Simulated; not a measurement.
## Molecular dynamics, with input and output: TaNH6O4 (part 1 of 4)

- system: TaNH6O4
- method: RKS PBE/def2-SVP

It belongs to a series of runs on one base structure; here: dynamics from the start. Figures and captions count atoms from 1; the log counts them from 0 in places.

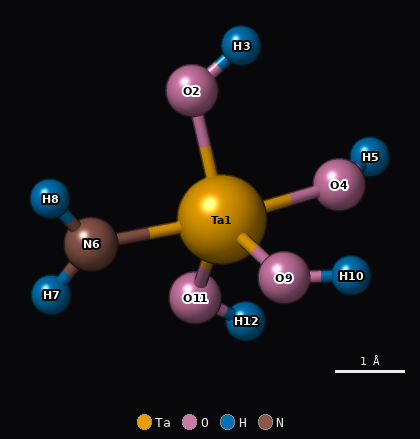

**Figure 1.** The input geometry (ball-and-stick view, seen at a tilt; atoms are numbered from 1 in the order of the input). Sticks mark near contacts. Bond lengths as drawn: H–N 1.03 Å, H–O 0.97 to 0.98 Å, N–Ta 2.01 Å and O–Ta 1.93 to 1.97 Å.

## Input file
```yaml
crystal:
  periodic: [false, false, false]
  atoms:
    - { symbol: Ta, position_ang: [-0.116774, -0.033429, -0.052635] }
    - { symbol: O, position_ang: [1.832613, 0.012785, -0.064177] }
    - { symbol: H, position_ang: [2.312515, 0.256672, 0.747251] }
    - { symbol: O, position_ang: [-0.111585, -0.338512, 1.890733] }
    - { symbol: H, position_ang: [0.088497, -0.943932, 2.620195] }
    - { symbol: "N", position_ang: [0.022457, -0.102689, -2.055638] }
    - { symbol: H, position_ang: [-0.60998, -0.635384, -2.662954] }
    - { symbol: H, position_ang: [0.859324, 0.166759, -2.58497] }
    - { symbol: O, position_ang: [-0.963899, 1.69123, 0.163945] }
    - { symbol: H, position_ang: [-1.155378, 1.965211, 1.081156] }
    - { symbol: O, position_ang: [-1.317851, -1.557609, -0.271326] }
    - { symbol: H, position_ang: [-1.879737, -1.831002, 0.475219] }
basis:
  gaussian: { orbitals: def2-SVP }
hamiltonian:
  xc: pbe
md:
  timestep: 0.5
  n_steps: 250
  ensemble: nve
  temperature: 700.0
  initial_velocities: maxwell_boltzmann
  seed: 898088
```

Hardware: 4 threads of Arm Neoverse V2, 24 GiB of memory available, shared host.

Command:
```bash
dft run input.yaml --threads 4 --pin off --max-ram 5120MiB --backend cpu --events-out ev --progress --plain --runs-dir out
```

## The program's output
```
Engine: dft, aarch64-unknown-linux-gnu
Functional definition: PBE
  parameter kappa = 0.804
  parameter beta = 0.06672455060314922
  exchange = pbe_x(kappa = kappa, mu = beta*pi^2/3)
  correlation = pbe_c(beta = beta)
1396 factors; their error is unknown
mean field evaluation 1: about -11287.8507 eV, gradient 1.3e2 eV
mean field evaluation 2: about -11051.7137 eV, gradient 3.3e2 eV
mean field evaluation 4: about -11315.7957 eV, gradient 2.5e1 eV
mean field evaluation 8: about -11317.0679 eV, gradient 6.1e-1 eV
mean field evaluation 16: about -11317.0129 eV, gradient 3.5e-3 eV
mean field -11317.01291231 eV, -415.8925535804 hartree, gradient 2.2e-5 eV, S^2 0.000000; 0 other end points of the search recorded, 0 dependent functions left out
the calculation of the forces begins
reference -11317.01298009 eV, -415.8925560714 hartree; 29, 29 occupied and 103, 103 virtual orbitals, 1396 factors
md step     0: t =     0.00 fs  T =   700.0 K  F+E_penalty+E_count = -11317.01291231 eV  E_kin = 0.904820 eV  conserved = -11316.10809231 eV  (32 SCF iters)
these checks for a lower state are left out or cut short: starts, cluster_reference, orbital_swaps, neighbouring_geometries, increment
1396 factors; their error is unknown
mean field -11316.97962331 eV, -415.8913302325 hartree, gradient 1.1e-5 eV, S^2 0.000000; 0 other end points of the search recorded, 0 dependent functions left out
the calculation of the forces begins
reference -11316.97969124 eV, -415.8913327286 hartree; 29, 29 occupied and 103, 103 virtual orbitals, 1396 factors
md step     1: t =     0.50 fs  T =   674.7 K  F+E_penalty+E_count = -11316.97962331 eV  E_kin = 0.872156 eV  conserved = -11316.10746768 eV  (32 SCF iters)
[... from here on the SCF iterations and repeated set-up lines of each step are left out, up to the last step ...]
md step     2: t =     1.00 fs  T =   610.5 K  F+E_penalty+E_count = -11316.89386792 eV  E_kin = 0.789158 eV  conserved = -11316.10471028 eV  (31 SCF iters)
md step     3: t =     1.50 fs  T =   540.0 K  F+E_penalty+E_count = -11316.79918171 eV  E_kin = 0.697943 eV  conserved = -11316.10123855 eV  (32 SCF iters)
md step     4: t =     2.00 fs  T =   501.5 K  F+E_penalty+E_count = -11316.74792636 eV  E_kin = 0.648177 eV  conserved = -11316.09974924 eV  (31 SCF iters)
md step     5: t =     2.50 fs  T =   511.4 K  F+E_penalty+E_count = -11316.76239730 eV  E_kin = 0.660976 eV  conserved = -11316.10142168 eV  (33 SCF iters)
md step     6: t =     3.00 fs  T =   552.2 K  F+E_penalty+E_count = -11316.81821937 eV  E_kin = 0.713733 eV  conserved = -11316.10448647 eV  (34 SCF iters)
md step     7: t =     3.50 fs  T =   589.7 K  F+E_penalty+E_count = -11316.86877179 eV  E_kin = 0.762189 eV  conserved = -11316.10658293 eV  (32 SCF iters)
md step     8: t =     4.00 fs  T =   597.9 K  F+E_penalty+E_count = -11316.87974972 eV  E_kin = 0.772786 eV  conserved = -11316.10696364 eV  (34 SCF iters)
md step     9: t =     4.50 fs  T =   569.6 K  F+E_penalty+E_count = -11316.84239229 eV  E_kin = 0.736253 eV  conserved = -11316.10613912 eV  (33 SCF iters)
md step    10: t =     5.00 fs  T =   512.8 K  F+E_penalty+E_count = -11316.76763278 eV  E_kin = 0.662864 eV  conserved = -11316.10476868 eV  (33 SCF iters)
md step    11: t =     5.50 fs  T =   443.4 K  F+E_penalty+E_count = -11316.67636419 eV  E_kin = 0.573130 eV  conserved = -11316.10323462 eV  (33 SCF iters)
md step    12: t =     6.00 fs  T =   379.9 K  F+E_penalty+E_count = -11316.59283876 eV  E_kin = 0.491034 eV  conserved = -11316.10180490 eV  (33 SCF iters)
md step    13: t =     6.50 fs  T =   339.4 K  F+E_penalty+E_count = -11316.53961328 eV  E_kin = 0.438735 eV  conserved = -11316.10087863 eV  (33 SCF iters)
md step    14: t =     7.00 fs  T =   332.7 K  F+E_penalty+E_count = -11316.53094627 eV  E_kin = 0.430015 eV  conserved = -11316.10093128 eV  (33 SCF iters)
md step    15: t =     7.50 fs  T =   358.6 K  F+E_penalty+E_count = -11316.56566991 eV  E_kin = 0.463517 eV  conserved = -11316.10215271 eV  (32 SCF iters)
md step    16: t =     8.00 fs  T =   402.6 K  F+E_penalty+E_count = -11316.62466070 eV  E_kin = 0.520461 eV  conserved = -11316.10419940 eV  (31 SCF iters)
md step    17: t =     8.50 fs  T =   441.0 K  F+E_penalty+E_count = -11316.67638330 eV  E_kin = 0.570053 eV  conserved = -11316.10633020 eV  (32 SCF iters)
md step    18: t =     9.00 fs  T =   449.5 K  F+E_penalty+E_count = -11316.68870745 eV  E_kin = 0.581056 eV  conserved = -11316.10765127 eV  (33 SCF iters)
md step    19: t =     9.50 fs  T =   414.6 K  F+E_penalty+E_count = -11316.64321786 eV  E_kin = 0.535938 eV  conserved = -11316.10727940 eV  (34 SCF iters)
md step    20: t =    10.00 fs  T =   343.2 K  F+E_penalty+E_count = -11316.54846311 eV  E_kin = 0.443615 eV  conserved = -11316.10484802 eV  (33 SCF iters)
md step    21: t =    10.50 fs  T =   264.8 K  F+E_penalty+E_count = -11316.44373757 eV  E_kin = 0.342254 eV  conserved = -11316.10148378 eV  (33 SCF iters)
md step    22: t =    11.00 fs  T =   217.2 K  F+E_penalty+E_count = -11316.38045572 eV  E_kin = 0.280745 eV  conserved = -11316.09971059 eV  (32 SCF iters)
md step    23: t =    11.50 fs  T =   220.0 K  F+E_penalty+E_count = -11316.38528414 eV  E_kin = 0.284315 eV  conserved = -11316.10096945 eV  (33 SCF iters)
md step    24: t =    12.00 fs  T =   259.9 K  F+E_penalty+E_count = -11316.43978150 eV  E_kin = 0.335921 eV  conserved = -11316.10386069 eV  (33 SCF iters)
md step    25: t =    12.50 fs  T =   304.5 K  F+E_penalty+E_count = -11316.49969375 eV  E_kin = 0.393629 eV  conserved = -11316.10606436 eV  (33 SCF iters)
md step    26: t =    13.00 fs  T =   326.6 K  F+E_penalty+E_count = -11316.52878347 eV  E_kin = 0.422116 eV  conserved = -11316.10666771 eV  (33 SCF iters)
md step    27: t =    13.50 fs  T =   315.9 K  F+E_penalty+E_count = -11316.51443349 eV  E_kin = 0.408382 eV  conserved = -11316.10605119 eV  (33 SCF iters)
md step    28: t =    14.00 fs  T =   277.8 K  F+E_penalty+E_count = -11316.46391391 eV  E_kin = 0.359100 eV  conserved = -11316.10481400 eV  (33 SCF iters)
md step    29: t =    14.50 fs  T =   226.2 K  F+E_penalty+E_count = -11316.39570082 eV  E_kin = 0.292381 eV  conserved = -11316.10332007 eV  (33 SCF iters)
md step    30: t =    15.00 fs  T =   179.0 K  F+E_penalty+E_count = -11316.33319245 eV  E_kin = 0.231338 eV  conserved = -11316.10185460 eV  (33 SCF iters)
md step    31: t =    15.50 fs  T =   153.6 K  F+E_penalty+E_count = -11316.29939462 eV  E_kin = 0.198541 eV  conserved = -11316.10085371 eV  (33 SCF iters)
md step    32: t =    16.00 fs  T =   161.6 K  F+E_penalty+E_count = -11316.30975053 eV  E_kin = 0.208938 eV  conserved = -11316.10081291 eV  (33 SCF iters)
md step    33: t =    16.50 fs  T =   203.3 K  F+E_penalty+E_count = -11316.36466655 eV  E_kin = 0.262755 eV  conserved = -11316.10191113 eV  (33 SCF iters)
md step    34: t =    17.00 fs  T =   265.5 K  F+E_penalty+E_count = -11316.44704942 eV  E_kin = 0.343244 eV  conserved = -11316.10380570 eV  (33 SCF iters)
md step    35: t =    17.50 fs  T =   326.4 K  F+E_penalty+E_count = -11316.52773656 eV  E_kin = 0.421915 eV  conserved = -11316.10582151 eV  (33 SCF iters)
md step    36: t =    18.00 fs  T =   362.9 K  F+E_penalty+E_count = -11316.57629776 eV  E_kin = 0.469112 eV  conserved = -11316.10718526 eV  (33 SCF iters)
md step    37: t =    18.50 fs  T =   360.9 K  F+E_penalty+E_count = -11316.57361720 eV  E_kin = 0.466521 eV  conserved = -11316.10709616 eV  (33 SCF iters)
md step    38: t =    19.00 fs  T =   324.2 K  F+E_penalty+E_count = -11316.52413471 eV  E_kin = 0.419056 eV  conserved = -11316.10507918 eV  (33 SCF iters)
md step    39: t =    19.50 fs  T =   278.1 K  F+E_penalty+E_count = -11316.46137596 eV  E_kin = 0.359425 eV  conserved = -11316.10195093 eV  (33 SCF iters)
md step    40: t =    20.00 fs  T =   258.1 K  F+E_penalty+E_count = -11316.43362910 eV  E_kin = 0.333563 eV  conserved = -11316.10006633 eV  (31 SCF iters)
md step    41: t =    20.50 fs  T =   284.7 K  F+E_penalty+E_count = -11316.46917110 eV  E_kin = 0.368054 eV  conserved = -11316.10111690 eV  (33 SCF iters)
md step    42: t =    21.00 fs  T =   347.0 K  F+E_penalty+E_count = -11316.55251606 eV  E_kin = 0.448539 eV  conserved = -11316.10397748 eV  (32 SCF iters)
md step    43: t =    21.50 fs  T =   412.9 K  F+E_penalty+E_count = -11316.63996118 eV  E_kin = 0.533690 eV  conserved = -11316.10627105 eV  (32 SCF iters)
md step    44: t =    22.00 fs  T =   454.1 K  F+E_penalty+E_count = -11316.69397281 eV  E_kin = 0.587026 eV  conserved = -11316.10694703 eV  (32 SCF iters)
md step    45: t =    22.50 fs  T =   459.8 K  F+E_penalty+E_count = -11316.70073506 eV  E_kin = 0.594367 eV  conserved = -11316.10636807 eV  (32 SCF iters)
md step    46: t =    23.00 fs  T =   434.6 K  F+E_penalty+E_count = -11316.66687010 eV  E_kin = 0.561712 eV  conserved = -11316.10515785 eV  (32 SCF iters)
md step    47: t =    23.50 fs  T =   392.1 K  F+E_penalty+E_count = -11316.61047267 eV  E_kin = 0.506790 eV  conserved = -11316.10368218 eV  (32 SCF iters)
md step    48: t =    24.00 fs  T =   350.1 K  F+E_penalty+E_count = -11316.55473147 eV  E_kin = 0.452502 eV  conserved = -11316.10222964 eV  (32 SCF iters)
md step    49: t =    24.50 fs  T =   325.9 K  F+E_penalty+E_count = -11316.52250255 eV  E_kin = 0.421250 eV  conserved = -11316.10125260 eV  (32 SCF iters)
md step    50: t =    25.00 fs  T =   330.9 K  F+E_penalty+E_count = -11316.52890064 eV  E_kin = 0.427661 eV  conserved = -11316.10123943 eV  (31 SCF iters)
md step    51: t =    25.50 fs  T =   364.9 K  F+E_penalty+E_count = -11316.57395374 eV  E_kin = 0.471633 eV  conserved = -11316.10232050 eV  (33 SCF iters)
md step    52: t =    26.00 fs  T =   415.2 K  F+E_penalty+E_count = -11316.64082579 eV  E_kin = 0.536709 eV  conserved = -11316.10411678 eV  (33 SCF iters)
md step    53: t =    26.50 fs  T =   460.9 K  F+E_penalty+E_count = -11316.70177704 eV  E_kin = 0.595804 eV  conserved = -11316.10597286 eV  (32 SCF iters)
md step    54: t =    27.00 fs  T =   480.9 K  F+E_penalty+E_count = -11316.72871718 eV  E_kin = 0.621551 eV  conserved = -11316.10716614 eV  (33 SCF iters)
md step    55: t =    27.50 fs  T =   462.7 K  F+E_penalty+E_count = -11316.70506411 eV  E_kin = 0.598134 eV  conserved = -11316.10693005 eV  (32 SCF iters)
md step    56: t =    28.00 fs  T =   412.0 K  F+E_penalty+E_count = -11316.63740388 eV  E_kin = 0.532583 eV  conserved = -11316.10482112 eV  (33 SCF iters)
md step    57: t =    28.50 fs  T =   354.8 K  F+E_penalty+E_count = -11316.56041138 eV  E_kin = 0.458669 eV  conserved = -11316.10174279 eV  (32 SCF iters)
md step    58: t =    29.00 fs  T =   325.8 K  F+E_penalty+E_count = -11316.52123806 eV  E_kin = 0.421109 eV  conserved = -11316.10012933 eV  (33 SCF iters)
md step    59: t =    29.50 fs  T =   342.2 K  F+E_penalty+E_count = -11316.54385481 eV  E_kin = 0.442328 eV  conserved = -11316.10152725 eV  (33 SCF iters)
md step    60: t =    30.00 fs  T =   389.2 K  F+E_penalty+E_count = -11316.60755482 eV  E_kin = 0.503050 eV  conserved = -11316.10450433 eV  (31 SCF iters)
md step    61: t =    30.50 fs  T =   433.4 K  F+E_penalty+E_count = -11316.66682631 eV  E_kin = 0.560242 eV  conserved = -11316.10658477 eV  (32 SCF iters)
md step    62: t =    31.00 fs  T =   449.0 K  F+E_penalty+E_count = -11316.68725556 eV  E_kin = 0.580362 eV  conserved = -11316.10689353 eV  (32 SCF iters)
md step    63: t =    31.50 fs  T =   429.1 K  F+E_penalty+E_count = -11316.66067423 eV  E_kin = 0.554668 eV  conserved = -11316.10600637 eV  (32 SCF iters)
md step    64: t =    32.00 fs  T =   382.2 K  F+E_penalty+E_count = -11316.59867664 eV  E_kin = 0.494028 eV  conserved = -11316.10464899 eV  (32 SCF iters)
md step    65: t =    32.50 fs  T =   323.9 K  F+E_penalty+E_count = -11316.52192021 eV  E_kin = 0.418725 eV  conserved = -11316.10319535 eV  (32 SCF iters)
md step    66: t =    33.00 fs  T =   272.0 K  F+E_penalty+E_count = -11316.45343623 eV  E_kin = 0.351523 eV  conserved = -11316.10191356 eV  (32 SCF iters)
md step    67: t =    33.50 fs  T =   241.6 K  F+E_penalty+E_count = -11316.41346931 eV  E_kin = 0.312249 eV  conserved = -11316.10122074 eV  (32 SCF iters)
md step    68: t =    34.00 fs  T =   240.8 K  F+E_penalty+E_count = -11316.41272408 eV  E_kin = 0.311210 eV  conserved = -11316.10151419 eV  (32 SCF iters)
md step    69: t =    34.50 fs  T =   265.9 K  F+E_penalty+E_count = -11316.44651163 eV  E_kin = 0.343720 eV  conserved = -11316.10279187 eV  (32 SCF iters)
md step    70: t =    35.00 fs  T =   302.1 K  F+E_penalty+E_count = -11316.49501869 eV  E_kin = 0.390430 eV  conserved = -11316.10458820 eV  (33 SCF iters)
md step    71: t =    35.50 fs  T =   328.3 K  F+E_penalty+E_count = -11316.53065749 eV  E_kin = 0.424415 eV  conserved = -11316.10624236 eV  (33 SCF iters)
md step    72: t =    36.00 fs  T =   326.3 K  F+E_penalty+E_count = -11316.52880515 eV  E_kin = 0.421749 eV  conserved = -11316.10705661 eV  (33 SCF iters)
md step    73: t =    36.50 fs  T =   288.5 K  F+E_penalty+E_count = -11316.47922096 eV  E_kin = 0.372904 eV  conserved = -11316.10631742 eV  (33 SCF iters)
md step    74: t =    37.00 fs  T =   226.5 K  F+E_penalty+E_count = -11316.39653313 eV  E_kin = 0.292734 eV  conserved = -11316.10379903 eV  (33 SCF iters)
md step    75: t =    37.50 fs  T =   170.7 K  F+E_penalty+E_count = -11316.32148398 eV  E_kin = 0.220660 eV  conserved = -11316.10082348 eV  (33 SCF iters)
md step    76: t =    38.00 fs  T =   154.3 K  F+E_penalty+E_count = -11316.29936393 eV  E_kin = 0.199418 eV  conserved = -11316.09994613 eV  (34 SCF iters)
md step    77: t =    38.50 fs  T =   186.5 K  F+E_penalty+E_count = -11316.34318311 eV  E_kin = 0.241088 eV  conserved = -11316.10209482 eV  (32 SCF iters)
md step    78: t =    39.00 fs  T =   244.3 K  F+E_penalty+E_count = -11316.42094919 eV  E_kin = 0.315752 eV  conserved = -11316.10519709 eV  (33 SCF iters)
md step    79: t =    39.50 fs  T =   292.3 K  F+E_penalty+E_count = -11316.48466318 eV  E_kin = 0.377792 eV  conserved = -11316.10687154 eV  (33 SCF iters)
md step    80: t =    40.00 fs  T =   308.6 K  F+E_penalty+E_count = -11316.50552403 eV  E_kin = 0.398849 eV  conserved = -11316.10667477 eV  (32 SCF iters)
md step    81: t =    40.50 fs  T =   292.1 K  F+E_penalty+E_count = -11316.48302512 eV  E_kin = 0.377595 eV  conserved = -11316.10543045 eV  (34 SCF iters)
md step    82: t =    41.00 fs  T =   255.7 K  F+E_penalty+E_count = -11316.43438684 eV  E_kin = 0.330460 eV  conserved = -11316.10392666 eV  (32 SCF iters)
md step    83: t =    41.50 fs  T =   216.6 K  F+E_penalty+E_count = -11316.38253168 eV  E_kin = 0.279983 eV  conserved = -11316.10254829 eV  (32 SCF iters)
md step    84: t =    42.00 fs  T =   191.5 K  F+E_penalty+E_count = -11316.34911382 eV  E_kin = 0.247555 eV  conserved = -11316.10155896 eV  (33 SCF iters)
md step    85: t =    42.50 fs  T =   192.0 K  F+E_penalty+E_count = -11316.34954320 eV  E_kin = 0.248233 eV  conserved = -11316.10130976 eV  (33 SCF iters)
md step    86: t =    43.00 fs  T =   220.8 K  F+E_penalty+E_count = -11316.38743900 eV  E_kin = 0.285401 eV  conserved = -11316.10203821 eV  (32 SCF iters)
md step    87: t =    43.50 fs  T =   269.0 K  F+E_penalty+E_count = -11316.45130903 eV  E_kin = 0.347746 eV  conserved = -11316.10356344 eV  (32 SCF iters)
md step    88: t =    44.00 fs  T =   318.9 K  F+E_penalty+E_count = -11316.51755752 eV  E_kin = 0.412223 eV  conserved = -11316.10533499 eV  (31 SCF iters)
md step    89: t =    44.50 fs  T =   350.0 K  F+E_penalty+E_count = -11316.55917341 eV  E_kin = 0.452461 eV  conserved = -11316.10671197 eV  (32 SCF iters)
md step    90: t =    45.00 fs  T =   347.5 K  F+E_penalty+E_count = -11316.55618239 eV  E_kin = 0.449125 eV  conserved = -11316.10705737 eV  (32 SCF iters)
md step    91: t =    45.50 fs  T =   309.6 K  F+E_penalty+E_count = -11316.50591411 eV  E_kin = 0.400129 eV  conserved = -11316.10578526 eV  (33 SCF iters)
md step    92: t =    46.00 fs  T =   253.8 K  F+E_penalty+E_count = -11316.43108766 eV  E_kin = 0.328097 eV  conserved = -11316.10299039 eV  (33 SCF iters)
md step    93: t =    46.50 fs  T =   213.3 K  F+E_penalty+E_count = -11316.37607089 eV  E_kin = 0.275704 eV  conserved = -11316.10036725 eV  (33 SCF iters)
md step    94: t =    47.00 fs  T =   216.7 K  F+E_penalty+E_count = -11316.38042212 eV  E_kin = 0.280130 eV  conserved = -11316.10029221 eV  (32 SCF iters)
md step    95: t =    47.50 fs  T =   264.8 K  F+E_penalty+E_count = -11316.44519255 eV  E_kin = 0.342264 eV  conserved = -11316.10292859 eV  (31 SCF iters)
md step    96: t =    48.00 fs  T =   328.8 K  F+E_penalty+E_count = -11316.53089155 eV  E_kin = 0.425024 eV  conserved = -11316.10586732 eV  (31 SCF iters)
md step    97: t =    48.50 fs  T =   374.7 K  F+E_penalty+E_count = -11316.59148088 eV  E_kin = 0.484380 eV  conserved = -11316.10710127 eV  (32 SCF iters)
md step    98: t =    49.00 fs  T =   385.4 K  F+E_penalty+E_count = -11316.60477961 eV  E_kin = 0.498229 eV  conserved = -11316.10655027 eV  (32 SCF iters)
md step    99: t =    49.50 fs  T =   364.4 K  F+E_penalty+E_count = -11316.57611540 eV  E_kin = 0.471029 eV  conserved = -11316.10508629 eV  (32 SCF iters)
md step   100: t =    50.00 fs  T =   327.3 K  F+E_penalty+E_count = -11316.52647534 eV  E_kin = 0.423023 eV  conserved = -11316.10345191 eV  (32 SCF iters)
md step   101: t =    50.50 fs  T =   293.0 K  F+E_penalty+E_count = -11316.48085344 eV  E_kin = 0.378795 eV  conserved = -11316.10205822 eV  (32 SCF iters)
md step   102: t =    51.00 fs  T =   278.3 K  F+E_penalty+E_count = -11316.46094094 eV  E_kin = 0.359719 eV  conserved = -11316.10122241 eV  (32 SCF iters)
md step   103: t =    51.50 fs  T =   292.7 K  F+E_penalty+E_count = -11316.47956060 eV  E_kin = 0.378295 eV  conserved = -11316.10126580 eV  (32 SCF iters)
md step   104: t =    52.00 fs  T =   335.3 K  F+E_penalty+E_count = -11316.53573574 eV  E_kin = 0.433442 eV  conserved = -11316.10229417 eV  (32 SCF iters)
md step   105: t =    52.50 fs  T =   394.1 K  F+E_penalty+E_count = -11316.61340027 eV  E_kin = 0.509412 eV  conserved = -11316.10398799 eV  (31 SCF iters)
md step   106: t =    53.00 fs  T =   449.3 K  F+E_penalty+E_count = -11316.68648354 eV  E_kin = 0.580738 eV  conserved = -11316.10574555 eV  (31 SCF iters)
md step   107: t =    53.50 fs  T =   480.7 K  F+E_penalty+E_count = -11316.72836361 eV  E_kin = 0.621396 eV  conserved = -11316.10696790 eV  (32 SCF iters)
md step   108: t =    54.00 fs  T =   475.4 K  F+E_penalty+E_count = -11316.72164798 eV  E_kin = 0.614538 eV  conserved = -11316.10710953 eV  (32 SCF iters)
md step   109: t =    54.50 fs  T =   434.2 K  F+E_penalty+E_count = -11316.66694078 eV  E_kin = 0.561241 eV  conserved = -11316.10569979 eV  (32 SCF iters)
md step   110: t =    55.00 fs  T =   376.1 K  F+E_penalty+E_count = -11316.58907424 eV  E_kin = 0.486130 eV  conserved = -11316.10294451 eV  (32 SCF iters)
md step   111: t =    55.50 fs  T =   333.6 K  F+E_penalty+E_count = -11316.53178714 eV  E_kin = 0.431261 eV  conserved = -11316.10052585 eV  (32 SCF iters)
md step   112: t =    56.00 fs  T =   333.5 K  F+E_penalty+E_count = -11316.53167320 eV  E_kin = 0.431081 eV  conserved = -11316.10059176 eV  (33 SCF iters)
md step   113: t =    56.50 fs  T =   374.9 K  F+E_penalty+E_count = -11316.58776216 eV  E_kin = 0.484644 eV  conserved = -11316.10311863 eV  (31 SCF iters)
md step   114: t =    57.00 fs  T =   430.3 K  F+E_penalty+E_count = -11316.66199669 eV  E_kin = 0.556155 eV  conserved = -11316.10584190 eV  (32 SCF iters)
md step   115: t =    57.50 fs  T =   467.5 K  F+E_penalty+E_count = -11316.71130334 eV  E_kin = 0.604302 eV  conserved = -11316.10700104 eV  (31 SCF iters)
md step   116: t =    58.00 fs  T =   470.4 K  F+E_penalty+E_count = -11316.71454987 eV  E_kin = 0.607992 eV  conserved = -11316.10655755 eV  (32 SCF iters)
md step   117: t =    58.50 fs  T =   441.1 K  F+E_penalty+E_count = -11316.67544993 eV  E_kin = 0.570193 eV  conserved = -11316.10525662 eV  (33 SCF iters)
md step   118: t =    59.00 fs  T =   393.6 K  F+E_penalty+E_count = -11316.61247312 eV  E_kin = 0.508762 eV  conserved = -11316.10371147 eV  (33 SCF iters)
```

Timing: the PBE/def2-SVP dynamics run behind this (12 atoms in its input) needed 6.6 min of wall time on 4 threads of Arm Neoverse V2. The machine was shared, and the program was a development build.
